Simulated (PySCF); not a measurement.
# C7H8NP (SMILES C=Cc1ncc(C)cp1): what the fields show

Input

```
{"job": {"kind": "uv", "xc": "wB97X-D", "basis": "def2-SVPD", "nstates": 8, "ntriplets": 3}, "charge": 0, "multiplicity": 1}
C      3.621892    -0.611775    -0.462499
C      2.714503     0.207300     0.056467
C      1.273040     0.055411    -0.089338
N      0.554558     0.985391     0.511461
C     -0.759748     1.016988     0.495003
C     -1.596743     0.101670    -0.140306
C     -3.084101     0.269131    -0.080583
C     -1.056575    -0.965061    -0.839221
P      0.630807    -1.305827    -1.019942
H      4.677360    -0.452236    -0.323570
H      3.335917    -1.473288    -1.046685
H      3.008767     1.068704     0.641095
H     -1.194603     1.848757     1.038936
H     -3.471144     0.524250    -1.067120
H     -3.560756    -0.658946     0.231410
H     -3.360220     1.058442     0.614330
H     -1.739953    -1.656881    -1.321005
```

Run with:

```sh
OMP_NUM_THREADS=1 python probes_run.py task.json out
```

Geometry: GFN2-xTB.

Method: wB97X-D/def2-SVPD, SCF density, gas phase (PySCF 2.14.0).

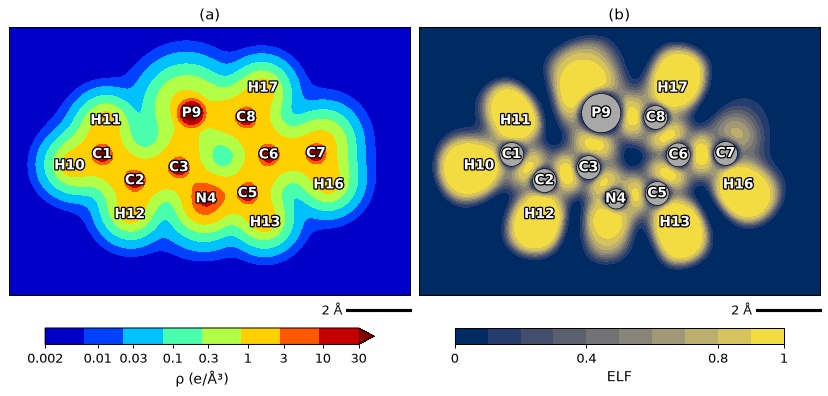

Figure 1. (a) total electron density; (b) ELF on the plane of atoms N4, C3 and P9. Grey discs cover the atomic cores in the ELF map.

> Read the bonding off the picture.

- The section cuts through C, N, P and H sites.
- C–N (1.31 Å): ρ at the midpoint is about 2.5 e/Å³; the ELF peaks at about 0.95 between the atoms; localised, covalent bonding.
- C–C (1.33 Å): ρ is about 2.3 e/Å³ halfway; the ELF peaks at about 0.95 between the atoms (a multiple bond).
- C–P (1.73 Å): ρ at the midpoint is about 1.3 e/Å³; the ELF peaks at about 0.95 between the atoms; a covalent bond.
- C–H (1.08 Å): ρ at the midpoint is about 2 e/Å³; the ELF climbs to about 1 towards the hydrogen, as it does in any bond to H; an ordinary covalent bond to hydrogen.
- C–C (1.38 Å): the density is about 2.1 e/Å³ at the midpoint; the ELF peaks at about 0.95 between the atoms; a covalent bond.
- The ELF also peaks beside N4 and P9, away from the bonds: lone-pair regions.

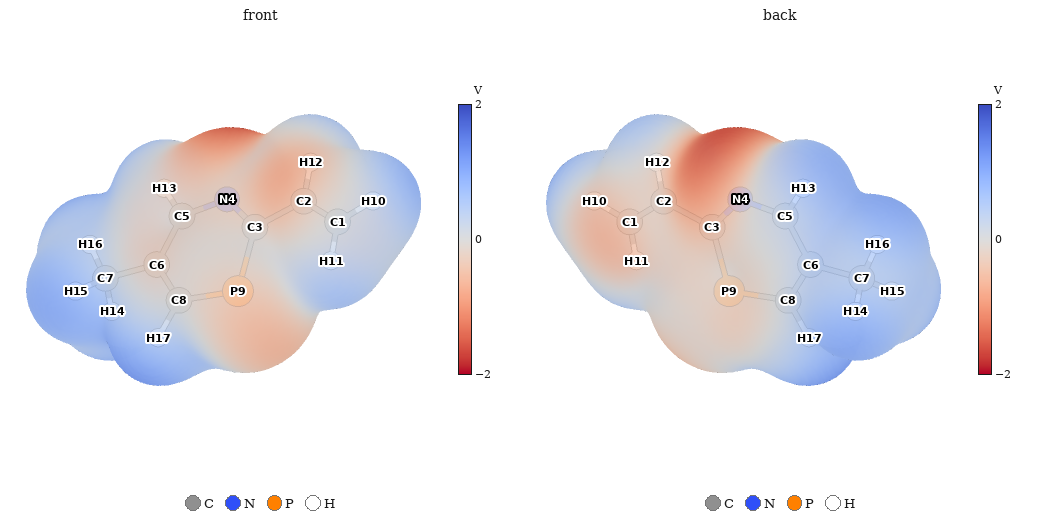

Figure 2. The molecular electrostatic potential painted on the density surface at 0.002 e/bohr³, seen from the front and from behind; red is negative and blue positive.

> Describe the electrostatic potential map.

The most negative region (about −1.5 V) lies over N4, the most positive (about +1.1 V) over H17. N4 is a likely acceptor of a hydrogen bond.

> How polar is the molecule by this calculation?

Its dipole moment is 1.93 D.

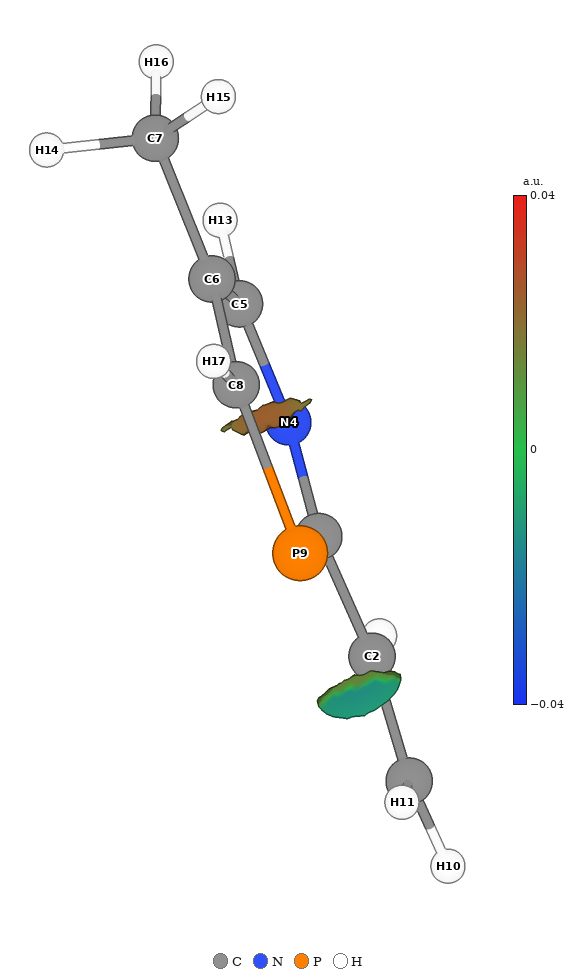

Figure 3. Non-covalent interaction (NCI) plot: the surface where the reduced density gradient is 0.4, for densities under 0.05 a.u., coloured by sign(λ₂)ρ; seen at an oblique angle.

> What holds or crowds the atoms apart from the covalent bonds?

- Between H11 and C1 on one side and P9 and C3 on the other: a weak contact, attractive (blue-green) on one side and crowded (olive to red) on the other
- Inside the ring or cage of C3, N4, C5, C6, C8 and P9: steric crowding (red)

Time and hardware: the TDDFT wB97X-D/def2-SVPD run behind this (17 atoms in its input) took 3 min of wall time on one thread (processor not recorded).
